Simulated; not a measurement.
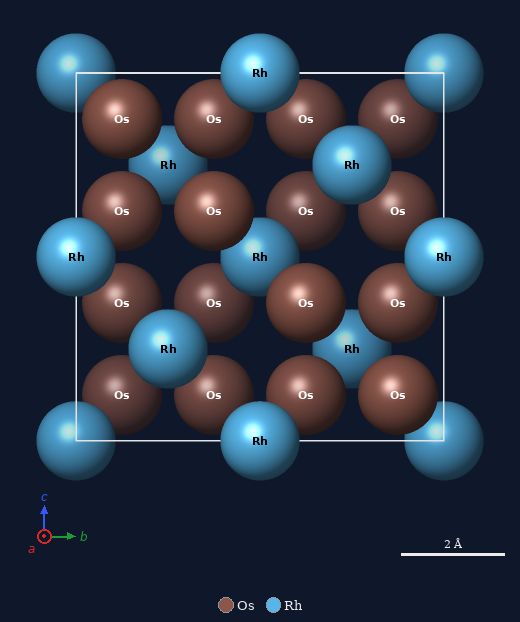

*The input geometry (spheres-only view of the cell 4 times as large as that of the calculation, set on its symmetry axes, along the a axis).*

## Os2Rh: single-point calculation

System: Os2Rh (6 atoms in the cell).
Method: DFT, PBE, plane waves, PAW, Ueff = 6 eV on Rh d, no spin polarisation.

The structure was made by swapping elements on the sites of another compound; it need not be a known phase.

### Log
```
Os: projections on atomic orbitals take those of the free atom [Kr 4d10 4f14] 5s2 5p6 5d6 6s2, of charge +0.00 (hamiltonian.pseudopotentials.projection_atoms); the dataset's partial waves leave at most 7.8e-5 of an orbital's norm unspanned inside its sphere
Rh: projections on atomic orbitals take those of the free atom [Ar 3d10] 4s2 4p6 4d8 5s1, of charge +0.00 (hamiltonian.pseudopotentials.projection_atoms); the dataset's partial waves leave at most 8.9e-6 of an orbital's norm unspanned inside its sphere
Engine: dft, aarch64-unknown-linux-gnu
Pseudopotentials: kind: paw
Pseudopotential: Os, paw, valence charge 16, recommended cutoff 420 eV (normal), Os.paw
Pseudopotential: Rh, paw, valence charge 17, recommended cutoff 420 eV (normal), Rh.paw
Functional definition: PBE
  parameter kappa = 0.804
  parameter beta = 0.06672455060314922
  exchange = pbe_x(kappa = kappa, mu = beta*pi^2/3)
  correlation = pbe_c(beta = beta)
Crystal: 6 atoms, lattice volume = 93.107 Å³
Basis set: ecut = 420 eV, 1837 PW (Γ), exchange–correlation on 72×72×72 points (8 copies of the dense FFT grid, shifted against one another)
Bands: 59, of which v1, the nominal top of the filled ones, is band 49 counted from 1 (48 counted from 0)
Symmetry: 48 space group operations
Space group: Fd-3m (ITA 227), of the structure as read, at distance tolerance 4.5e-5 Å
k-points: 47 of 1000
Non-local potential: Os, projectors of the file, l = 0: 3, l = 1: 2, l = 2: 2, l = 3: 1
Non-local potential: Rh, projectors of the file, l = 0: 3, l = 1: 2, l = 2: 2, l = 3: 1
PAW form: soft (Blöchl's): semilocal exchange-correlation on the pseudo side does not see the compensation charge
PAW one-centre angular grid: Os, 590 points (default); XC on 64 Gauss nodes
PAW one-centre angular grid: Rh, 590 points (default); XC on 64 Gauss nodes
Initial density: superposition of atomic densities (chi_scale 0.1, normalization cell, long waves kept (reshape's long-wave potential 0.00 eV rms))
Initial wavefunctions: pseudopotential atomic-orbital guess
Functional: x = pbe(κ = 0.804, μ = 0.2195149727645171), c = pbe(β = 0.06672455060314922)
SCF iter   1: F=—  HF=-58332.155779 eV  |F-HF|=—  |Δ(HF+E_count)|=         —  Δρ=7.00e-2  dr2=5.53e0  ethr=3.10e-3  ⟨swp⟩=5.3  Hψ=8782  notcnv=0
preconditioner: auto → Kerker (q_TF=auto, 2.752 Å⁻¹)  [metal: Δε(μ)=0.007 eV  Ē_g=5.459 eV  σ=0.100 eV  W_gap=0.04  n_scr=26 (ndim 8)  ℏωp=27.2 eV  f_vac=0.000  D(μ)=11.29/eV (n_scr^D=168)]
SCF iter   2: F=—  HF=-58331.616368 eV  |F-HF|=—  |Δ(HF+E_count)|=   5.39e-1  Δρ=5.04e-2  dr2=3.18e0  ethr=3.10e-3  ⟨swp⟩=2.0  Hψ=4313  notcnv=0  defer=93
SCF iter   3: F=—  HF=-58331.447420 eV  |F-HF|=—  |Δ(HF+E_count)|=   1.69e-1  Δρ=2.25e-2  dr2=2.87e-1  ethr=3.10e-3  ⟨swp⟩=2.0  Hψ=3013  notcnv=0  defer=93
SCF iter   4: F=—  HF=-58331.475076 eV  |F-HF|=—  |Δ(HF+E_count)|=   2.77e-2  Δρ=6.91e-3  dr2=2.75e-2  ethr=2.93e-4  ⟨swp⟩=2.0  Hψ=4641  notcnv=0  defer=98
SCF iter   5: F=—  HF=-58331.483508 eV  |F-HF|=—  |Δ(HF+E_count)|=   8.43e-3  Δρ=1.93e-3  dr2=1.45e-3  ethr=2.81e-5  ⟨swp⟩=2.3  Hψ=4201  notcnv=0  defer=98
SCF iter   6: F=—  HF=-58331.484589 eV  |F-HF|=—  |Δ(HF+E_count)|=   1.08e-3  Δρ=1.05e-3  dr2=1.66e-3  ethr=1.48e-6  ⟨swp⟩=2.3  Hψ=4813  notcnv=0  defer=98
SCF iter   7: F=—  HF=-58331.484527 eV  |F-HF|=—  |Δ(HF+E_count)|=   6.17e-5  Δρ=2.22e-4  dr2=7.68e-5  ethr=1.48e-6  ⟨swp⟩=1.4  Hψ=2755  notcnv=0  defer=98
SCF iter   8: F=—  HF=-58331.484530 eV  |F-HF|=—  |Δ(HF+E_count)|=   2.64e-6  Δρ=3.56e-5  dr2=2.05e-6  ethr=7.83e-8  ⟨swp⟩=1.9  Hψ=3060  notcnv=0  defer=98
SCF iter   9: F=—  HF=-58331.484530 eV  |F-HF|=—  |Δ(HF+E_count)|=   4.73e-8  Δρ=9.01e-6  dr2=1.64e-7  ethr=2.09e-9  ⟨swp⟩=2.0  Hψ=3749  notcnv=0  defer=98
SCF iter  10: F=-58331.484530 eV  HF=-58331.484530 eV  |F-HF|=5.40e-9  |Δ(HF+E_count)|=   8.77e-9  Δρ=1.63e-6  dr2=5.97e-9  ethr=1.02e-10  ⟨swp⟩=8.1  Hψ=8078  notcnv=0
SCF 1 converged in 10 iterations: F = -58331.484530 eV  dr2 = 5.97e-9
  greatest PAW one-centre occupation: 1.000 electrons in one spin orbital (limit 2), on the Os atom at site 3 (counted from 0), in its partial waves of l = 0
```

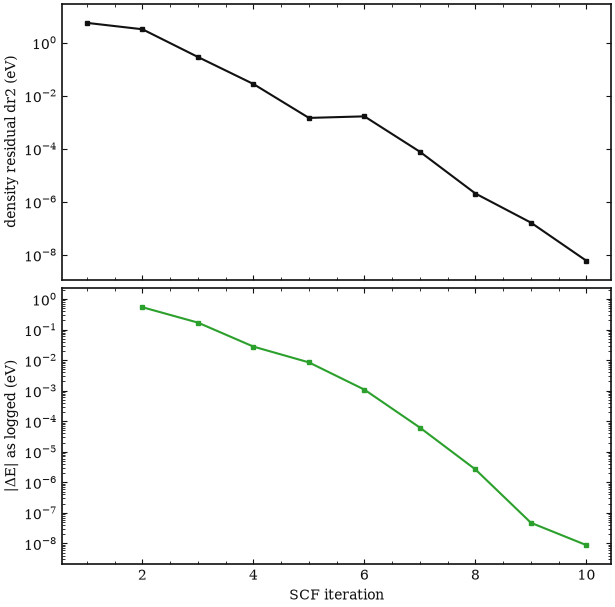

*Convergence of the self-consistent field: density residual dr2 and size of the energy change against the SCF iteration.*

The residual falls almost steadily, with no more than small rises.

```
SCF converged after 10 iterations
Free energy (F): -58331.484530 eV
Harris-Foulkes:  -58331.484530 eV  (|F-HF|=5.40e-9)
Internal energy: -58331.425253 eV  (E = F + TS)
E sigma→0 (E₀):  -58331.454891 eV
Entropy (-TS):   -0.059277 eV (-9.880 meV/atom)
Fermi energy:    21.424819 eV
--- Per-component energies (eV) ---
  E_band       = -718.758490
  E_kinetic    = 3397.006011
  E_local      = -7242.181068  (includes V_loc(G=0)·N_el)
  E_nonlocal   = 712.194757
  E_hartree    = 2762.700154
  E_xc         = -1505.982843
  E_vxc        = -1686.905356  (∫ρ·V_xc dr)
  E_hubbard    = 7.231742  (on-site DFT+U / exact-exchange correction)
  E_vhub       = -36.655984  (the Hubbard potential's part of the band-sum identity)
  E_paw        = -43226.036517  (= ΣΔE_a)
  E_vpaw       = -1387.619473  (= ΣTr[D̂ρ^β])
  E_aug_tail   = 0.001530  (compensation charges beyond the density's cutoff)
  E_ewald      = -13236.359018
  E_smearing   = -0.059277  (= −TS)
  E_closure    = 0.000000  (closes the sum)
  Σ components = -58331.484530   (vs F -58331.484530, Δ=0.00e0)
--- Forces (eV/Å), atoms counted from 1 ---
  atom   1  Os     0.00000000    -0.00000000    -0.00000000
  atom   2  Os     0.00000000     0.00000000    -0.00000000
  atom   3  Os     0.00000000    -0.00000000     0.00000000
  atom   4  Os     0.00000000    -0.00000000    -0.00000000
  atom   5  Rh     0.00000000     0.00000000    -0.00000000
  atom   6  Rh     0.00000000    -0.00000000    -0.00000000
  max |Σ_I F_I| component: 4.16e-17 eV/Å
--- Stress (GPa, compression-positive) ---
       -0.122608      -0.000000       0.000000
       -0.000000      -0.122608       0.000000
        0.000000       0.000000      -0.122608
  P = ⅓ Tr σ = -0.1226 GPa (-1.226 kbar)
--- Band table (eV; the first three rows and the last of 47) ---
  k-point 0: bands = ["-65.3459", "-65.1986", "-65.1986", "-65.1986", "-54.9913", "-54.9809", "-25.9507", "-25.0936", "-25.0936", "-25.0936", "-24.8072", "-24.8072", "-24.2478", "-24.2478", "-24.2478", "-24.1993", "-24.1993", "-24.1993", "-22.9625", "-22.9625", "-22.9625", "-22.9071", "-22.9071", "-22.9071", "11.2954", "13.9609", "14.5685", "14.5685", "14.5685", "16.4061", "16.4061", "16.4622", "16.4622", "16.4622", "18.0409", "18.0409", "18.0694", "18.0694", "18.0694", "18.6552", "18.6552", "18.6552", "19.6968", "19.6968", "21.4841", "21.4841", "21.4841", "22.0452", "22.0452", "22.0452", "22.7271", "22.7271", "23.1530", "25.3252", "25.3252", "25.3252", "25.5372", "25.5372", "25.5372"]
  k-point 1: bands = ["-65.3434", "-65.2014", "-65.1986", "-65.1986", "-54.9913", "-54.9812", "-25.9267", "-25.0877", "-25.0822", "-25.0822", "-24.8018", "-24.8018", "-24.2618", "-24.2618", "-24.2478", "-24.2330", "-24.2033", "-24.2033", "-22.9621", "-22.9621", "-22.9608", "-22.9094", "-22.9073", "-22.9073", "11.4165", "14.0587", "14.6158", "14.6405", "14.6405", "16.3518", "16.4534", "16.4534", "16.4938", "16.4938", "18.0094", "18.0094", "18.0847", "18.1223", "18.1223", "18.6546", "18.6546", "18.6706", "19.6801", "19.6801", "21.4657", "21.4657", "21.4688", "21.6276", "22.0713", "22.0713", "22.5440", "22.5440", "23.2566", "24.5950", "24.5950", "25.0125", "25.3250", "26.1043", "26.1043"]
  k-point 2: bands = ["-65.3362", "-65.2093", "-65.1988", "-65.1988", "-54.9911", "-54.9821", "-25.8605", "-25.0683", "-25.0524", "-25.0524", "-24.7830", "-24.7830", "-24.3288", "-24.3091", "-24.3091", "-24.2478", "-24.2079", "-24.2079", "-22.9610", "-22.9610", "-22.9573", "-22.9144", "-22.9076", "-22.9076", "11.7527", "14.3339", "14.7607", "14.8364", "14.8364", "16.1202", "16.5428", "16.5428", "16.6378", "16.6378", "17.8748", "17.8748", "18.0307", "18.2978", "18.2978", "18.6853", "18.6853", "18.7194", "19.6045", "19.6045", "20.7023", "21.4292", "21.4575", "21.4575", "22.0459", "22.0459", "22.1496", "22.1496", "22.9571", "23.6964", "23.6964", "24.3621", "25.3247", "26.4120", "26.4120"]
  k-point 46: bands = ["-65.2756", "-65.2756", "-65.1973", "-65.1973", "-54.9878", "-54.9878", "-25.3253", "-25.3253", "-24.8352", "-24.8352", "-24.6655", "-24.6655", "-24.6160", "-24.6160", "-24.3994", "-24.3994", "-24.2996", "-24.2996", "-22.9632", "-22.9632", "-22.9334", "-22.9334", "-22.9073", "-22.9073", "14.4462", "14.4462", "15.8837", "15.8837", "16.2894", "16.2894", "16.5381", "16.5381", "16.9924", "16.9924", "17.3172", "17.3172", "17.9564", "17.9564", "18.3853", "18.3853", "18.5618", "18.5618", "19.6919", "19.6919", "19.9640", "19.9640", "20.2292", "20.2292", "20.9178", "20.9178", "21.7219", "21.7219", "22.2424", "22.2424", "22.5126", "22.5126", "23.8369", "23.8369", "28.2880"]
Occupation matrices written to [file]
```

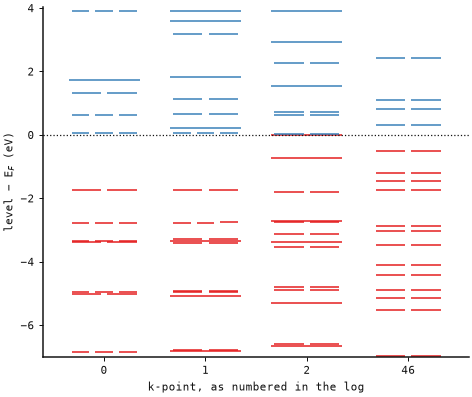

*Kohn–Sham levels near the Fermi level (dotted) at the few k-points that the log prints; levels within 0.02 eV of each other stand side by side.*

The system is metallic on the full mesh.

This output came from the following input.

### Input
```yaml
crystal:
  lattice:
    - [0.0, 3.5973635282, 3.5973635282]
    - [3.5973635282, 0.0, 3.5973635282]
    - [3.5973635282, 3.5973635282, 0.0]
  atoms:
    - { symbol: Os, position: [0.125, 0.125, 0.125] }
    - { symbol: Os, position: [0.625, 0.125, 0.125] }
    - { symbol: Os, position: [0.125, 0.125, 0.625] }
    - { symbol: Os, position: [0.125, 0.625, 0.125] }
    - { symbol: Rh, position: [0.5, 0.5, 0.5] }
    - { symbol: Rh, position: [0.75, 0.75, 0.75] }
basis:
  ecutwfc: 420
kpoints:
  mp_grid: { grid: [10, 10, 10] }
hamiltonian:
  xc: pbe
  hubbard: { sites: [{ species: Rh, l: d, u_eff: 6.0 }], double_counting: fll }
scf:
  occupations: { method: gaussian, width: 0.1 }
output:
  forces: true
  eigenvalues: true
  stress: true
```

Launch command:
```bash
dft run input.yaml --threads 1 --pin off --max-ram 2560MiB --backend cpu --events-out ev --progress --plain --runs-dir out
```

### Results in brief

| quantity | value |
| --- | --- |
| outcome | converged |
| space group (tolerance 0.01 Å) | Fd-3m (227) |
| electrons treated | 98 |
| free energy | −58331.4845 eV |
| Fermi energy | 21.425 eV |
| gap on the k-point mesh | none (metallic) |
| pressure | −0.12 GPa |
| largest force (length of the vector) | under 0.001 eV/Å |
| hardware | 1 thread of Arm Neoverse N1, 24 GiB of memory available, shared host |
| wall time | 35 s |
| peak memory | 0.62 GiB |

Settings chosen away from the usual ones: hamiltonian.hubbard set to {"sites": [{"species": "Rh", "l": "d", "u_eff": 6.0}], "double_counting": "fll"}. Spin–orbit coupling is left out, which matters for Os.
